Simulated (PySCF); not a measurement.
## Electronic structure of C2H2ClF in real space

```
atom    x (Å)    y (Å)    z (Å)
   C  -0.7490  -0.1050   0.0650
   C   0.5558   0.1207  -0.0239
   F   1.1385   1.1873   0.4870
  Cl   1.6817  -0.9151  -0.8049
   H  -1.1818  -1.0028  -0.3715
   H  -1.3821   0.6188   0.5790
```

Geometry: PBE0-D3(BJ)/def2-SVP.

These are results of PBE0/pcSseg-1, SCF density, gas phase, non-relativistic (PySCF), not measurements.

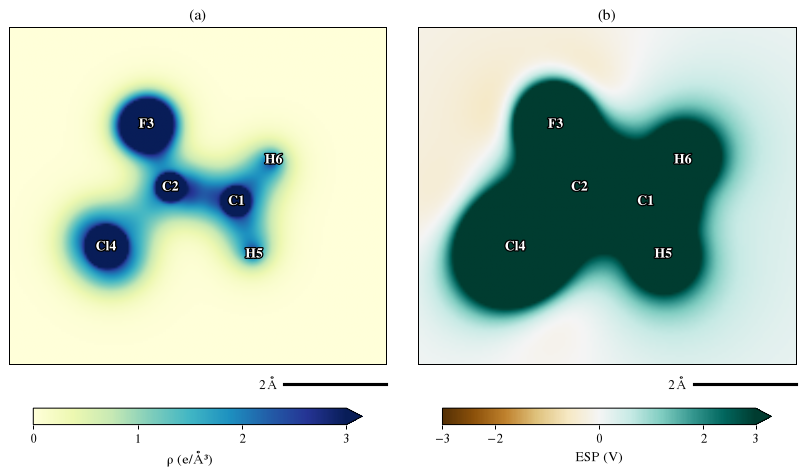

Figure 1. (a) total electron density; (b) electrostatic potential on the molecular plane.

What do the fields say about this system?

- Atoms in the plane: C, F, Cl and H.
- C–F (1.32 Å): ρ is about 2.5 e/Å³ halfway.
- C–C (1.33 Å): the density is about 2.3 e/Å³ at the midpoint.
- C–Cl (1.72 Å): the density is about 1.5 e/Å³ at the midpoint.
- C–H (1.09 Å): ρ at the midpoint is about 2 e/Å³.
- In this plane, outside the dense part of the molecule, the potential is most negative (−0.5 V) near F3.

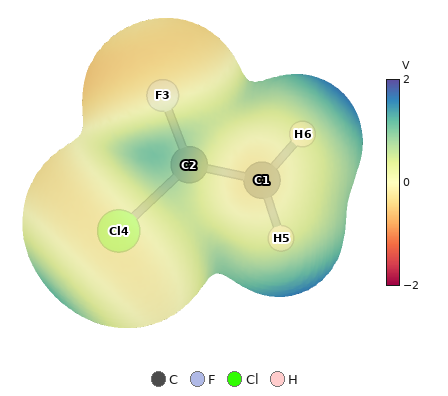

Figure 2. The electrostatic potential painted on the density surface at 0.004 e/bohr³, seen at a tilt; red is negative and blue positive.

Which sites attract a positive test charge, and which a negative one?

A positive charge is drawn to the negative regions and a negative charge to the positive ones. The most negative region (about −0.5 V) lies over F3, the most positive (about +1.7 V) over H5 and H6. Cl4 shows a σ-hole: about +1.2 V at the tip opposite its bond, against about −0.1 V on its flanks.

Timing: the PBE0/pcSseg-1 NMR shielding run behind this (6 atoms in its input) needed 5.2 s of wall time on one thread of Arm Neoverse V1, with a peak memory of 0.38 GiB. The host was shared with other jobs, which can slow a run.
